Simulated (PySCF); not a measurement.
C7H12FNSi

```xyz
22

C     2.9176    0.4412    0.1774
C     1.5764    0.5559   -0.5322
F     1.6335   -0.1855   -1.7079
C     0.4021    0.0605    0.2940
C     0.4528   -1.4345    0.6825
C    -1.0071   -1.8379    0.3966
Si   -1.2695   -0.2314   -0.6040
C    -2.7435    0.8694   -0.0560
C    -2.5489    2.2054   -0.5176
N    -2.3609    3.2689   -0.8961
H     3.0936   -0.5860    0.4865
H     3.7193    0.7458   -0.4911
H     2.9229    1.0841    1.0529
H     1.4002    1.5909   -0.8555
H     0.3315    0.6989    1.1770
H     1.1223   -1.9670    0.0098
H     0.7709   -1.6172    1.7078
H    -1.1028   -2.7857   -0.1242
H    -1.5948   -1.9070    1.3106
H    -1.2149   -0.3130   -2.0612
H    -3.6689    0.4816   -0.4801
H    -2.8422    0.8819    1.0298
```

Geometry: GFN2-xTB.

Level of theory: PySCF, PBE0/pcSseg-1, SCF density, gas phase, non-relativistic.

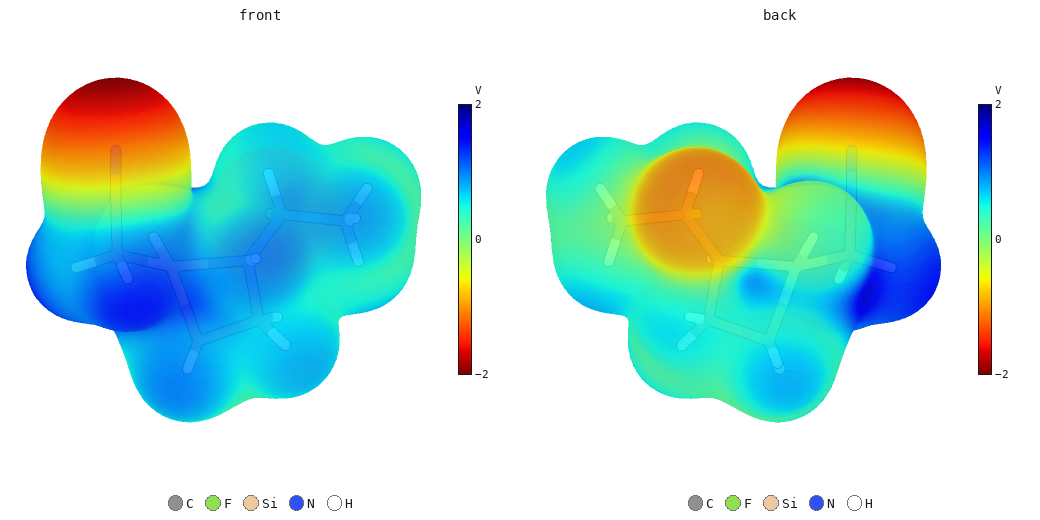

Figure 1. The molecular electrostatic potential painted on the density surface at 0.002 e/bohr³, seen from the front and from behind; red is negative and blue positive.

Question: Where is the surface potential most negative and most positive?

Answer: The most negative region (about −1.9 V) lies over N10, the most positive (about +1.6 V) over Si7. N10 is a likely acceptor of a hydrogen bond.

Question: What dipole moment does the calculation give?

Answer: Its dipole moment is 4.21 D.

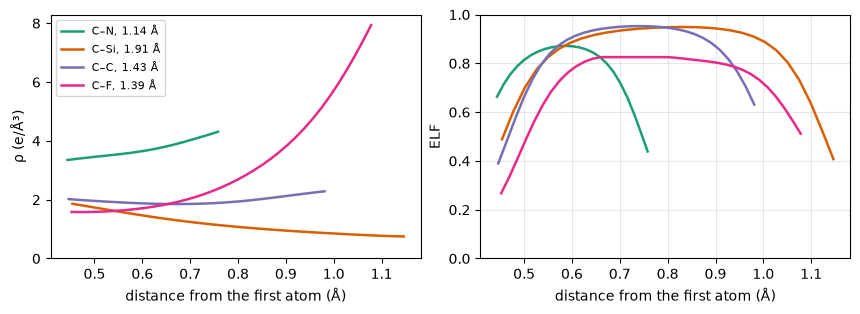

Figure 2. Total electron density and electron localisation function along straight lines between neighbouring atoms. The curves leave out the atomic cores.

Question: Compare the contacts.

Answer: C–N (1.14 Å): ρ at the midpoint is about 3.6 e/Å³; the ELF peaks at about 0.85 between the atoms; a multiple bond.
C–Si (1.91 Å): ρ at the midpoint is about 0.89 e/Å³; the ELF peaks at about 0.95 between the atoms, as expected for a covalent bond.
C–C (1.43 Å): ρ is about 1.9 e/Å³ halfway; the ELF peaks at about 0.95 between the atoms: a covalent bond.
C–F (1.39 Å): ρ is about 2 e/Å³ halfway, with its minimum of 1.6 e/Å³ about 0.5 Å from C; the ELF peaks at about 0.85 between the atoms, as expected for a shared but strongly polarised pair.

Timing: the PBE0/pcSseg-1 NMR shielding run behind this (22 atoms in its input) took 2.1 min of wall time on one thread of Arm Neoverse N1, with a peak memory of 1.1 GiB. The host was shared with other jobs.
